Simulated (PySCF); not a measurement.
**NMR shielding calculation of C$_{5}$H$_{13}$OPSi**

- system: C$_{5}$H$_{13}$OPSi
- method: GIAO PBE0/pcSseg-1 NMR shielding, non-relativistic, gas phase (PySCF 2.14.0)

The geometry comes from this level: PBE0-D3(BJ)/def2-SVP. Figures and captions count atoms from 1; the log counts them from 0 in places.

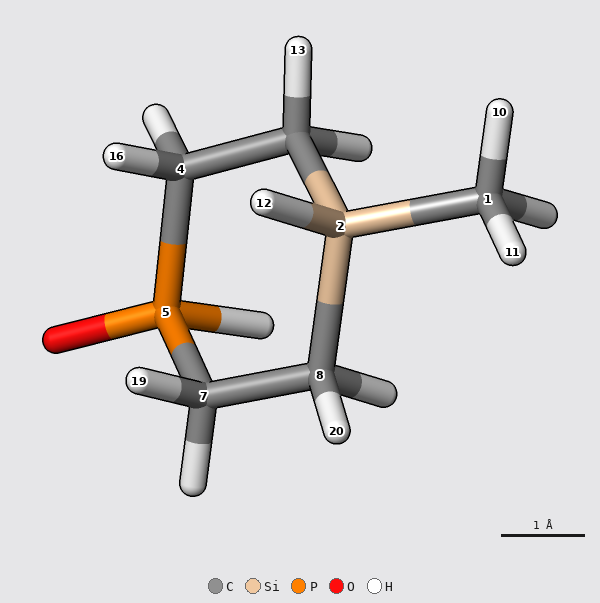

Figure 1. The structure as given in the input (stick view, seen at a tilt; atoms are numbered from 1 in the order of the input). Bond lengths as drawn: C–C 1.53 Å, C–H 1.10 to 1.11 Å, C–P 1.83 Å, C–Si 1.88 to 1.89 Å, H–P 1.44 Å, H–Si 1.50 Å and O–P 1.50 Å.

Summary:

```csv
quantity,value
outcome,converged
total energy,−903.842383 hartree
HOMO,−7.39 eV
LUMO,0.79 eV
dipole moment,4.93 D
"isotropic shielding, C",156.2 to 189.5 ppm
"isotropic shielding, Si",368.9 ppm
"isotropic shielding, P",307.7 ppm
"isotropic shielding, O",228.4 ppm
"isotropic shielding, H",24.4 to 31.4 ppm
hardware,"1 CPU thread, shared host"
wall time,81 s
peak memory,1 GiB
```

Input file:
```
{"job": {"kind": "nmr", "xc": "PBE0", "basis": "pcSseg-1"}, "charge": 0, "multiplicity": 1}
C     -3.410432    -0.391008     0.427159
Si    -1.731202    -0.193748    -0.385036
C     -0.757337     1.257597     0.341991
C      0.678361     1.336190    -0.185644
P      1.697171    -0.149359     0.121351
O      3.124705    -0.037236    -0.308570
C      0.780665    -1.538193    -0.631362
C     -0.651484    -1.726005    -0.121941
H     -3.300060    -0.548935     1.511583
H     -4.039149     0.499629     0.274403
H     -3.947864    -1.257203     0.010485
H     -1.882989     0.031538    -1.860986
H     -1.287012     2.203540     0.138750
H     -0.752933     1.147021     1.441565
H      1.243393     2.178153     0.249267
H      0.704079     1.484351    -1.279495
H      1.473567    -0.371839     1.521484
H      1.410564    -2.428539    -0.465116
H      0.806140    -1.346058    -1.718275
H     -1.113986    -2.600302    -0.609606
H     -0.642665    -1.953758     0.959427
```

The first line tells a small driver script what to run in PySCF; the rest is the geometry in Å.

Run as:
```bash
OMP_NUM_THREADS=1 python <driver script> task.json out
```

Output:
```
coarse grid: 17824 points
cycle   1  E = -903.5866351722  dE =  9.040e-01  |g| = 9.749e-01  |ddm| = 4.125e+00
cycle   2  E = -902.9292224215  dE =  6.574e-01  |g| = 2.007e+00  |ddm| = 3.974e+00
cycle   3  E = -903.7649115549  dE = -8.357e-01  |g| = 2.816e-01  |ddm| = 3.317e+00
cycle   4  E = -903.7821836787  dE = -1.727e-02  |g| = 9.201e-02  |ddm| = 3.639e-01
cycle   5  E = -903.7842145317  dE = -2.031e-03  |g| = 1.379e-02  |ddm| = 8.599e-02
cycle   6  E = -903.7842524504  dE = -3.792e-05  |g| = 5.978e-03  |ddm| = 1.792e-02
cycle   7  E = -903.7842615777  dE = -9.127e-06  |g| = 8.185e-04  |ddm| = 5.881e-03
final grid: 160936 points
cycle   8  E = -903.8423512781  dE = -2.367e-05  |g| = 1.192e-02  |ddm| = 3.055e-02
cycle   9  E = -903.8422995348  dE =  5.174e-05  |g| = 1.983e-02  |ddm| = 3.077e-02
cycle  10  E = -903.8423816463  dE = -8.211e-05  |g| = 3.006e-03  |ddm| = 2.215e-02
cycle  11  E = -903.8423834508  dE = -1.804e-06  |g| = 1.678e-04  |ddm| = 2.722e-03
cycle  12  E = -903.8423834561  dE = -5.271e-09  |g| = 7.823e-05  |ddm| = 2.732e-04
cycle  13  E = -903.8423834575  dE = -1.389e-09  |g| = 2.308e-05  |ddm| = 1.003e-04
cycle  14  E = -903.8423834576  dE = -1.278e-10  |g| = 5.229e-06  |ddm| = 2.437e-05
```

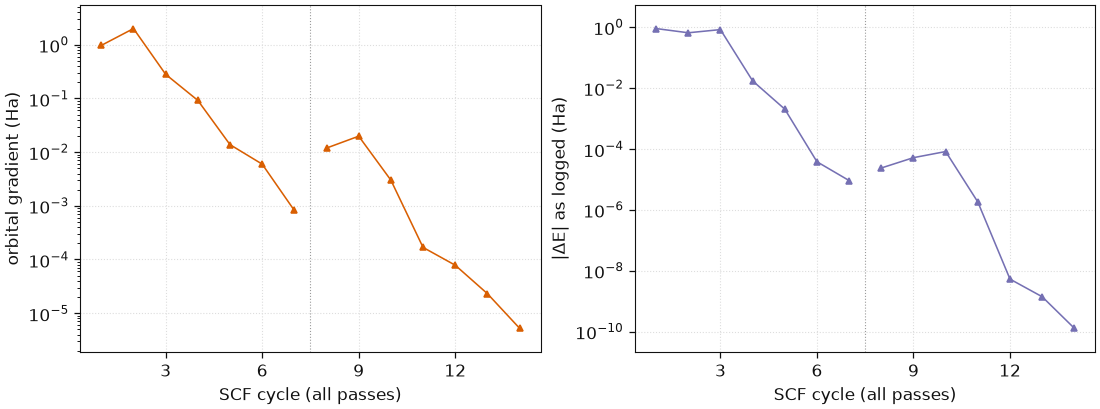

Figure 2. Convergence of the self-consistent field: orbital gradient and size of the energy change against the SCF cycle. The dotted line marks the change from a coarse to the final integration grid. The first 7 cycles use a coarse grid, the final grid takes over at cycle 8, and the field converges after 14 cycles in all.

```
converged SCF energy = -903.8423834576

GIAO shielding tensors (ppm)
atom      isotropic    diamagn.    paramagn.     s11        s22        s33       span
  0 C      189.506     253.096     -63.590    188.202    188.512    191.805      3.603
  1 Si     368.862     881.584    -512.723    349.727    370.985    385.874     36.147
  2 C      176.731     254.529     -77.798    169.875    175.564    184.755     14.881
  3 C      156.288     256.299    -100.011    140.910    155.464    172.492     31.582
  4 P      307.715     963.739    -656.024    221.023    228.156    473.965    252.942
  5 O      228.378     389.920    -161.542    123.156    267.954    294.025    170.869
  6 C      156.247     256.518    -100.272    140.686    155.438    172.617     31.931
  7 C      176.603     254.696     -78.093    169.448    175.604    184.758     15.310
  8 H       31.389      30.213       1.176     26.818     29.545     37.804     10.986
  9 H       31.108      28.178       2.930     26.344     28.309     38.671     12.328
 10 H       31.118      27.838       3.280     26.332     28.425     38.596     12.264
 11 H       27.207      30.333      -3.126     24.320     25.503     31.797      7.476
 12 H       30.326      30.896      -0.570     24.624     28.647     37.706     13.082
 13 H       30.792      32.870      -2.078     26.887     29.658     35.830      8.943
 14 H       29.196      30.698      -1.502     24.020     27.666     35.903     11.883
 15 H       29.680      32.444      -2.764     26.928     28.276     33.837      6.909
 16 H       24.439      30.004      -5.565     21.067     24.448     27.803      6.736
 17 H       29.199      30.092      -0.892     24.021     27.688     35.889     11.868
 18 H       29.679      32.226      -2.548     26.930     28.284     33.822      6.891
 19 H       30.337      30.316       0.021     24.632     28.677     37.702     13.070
 20 H       30.786      32.601      -1.815     26.883     29.687     35.788      8.905
```

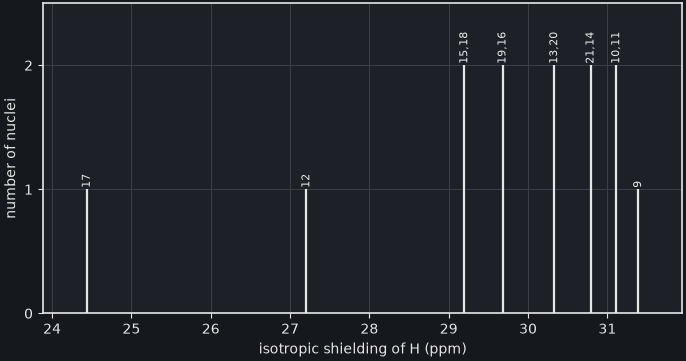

Figure 3. Isotropic shieldings of the hydrogen nuclei in this fixed geometry, labelled by atom number; shielding grows to the right, so chemical shift grows to the left. The least shielded is H17 (24.4 ppm), the most shielded H9 (31.4 ppm).

Hardware used: one thread of Arm Neoverse N1. The machine was shared with other jobs.
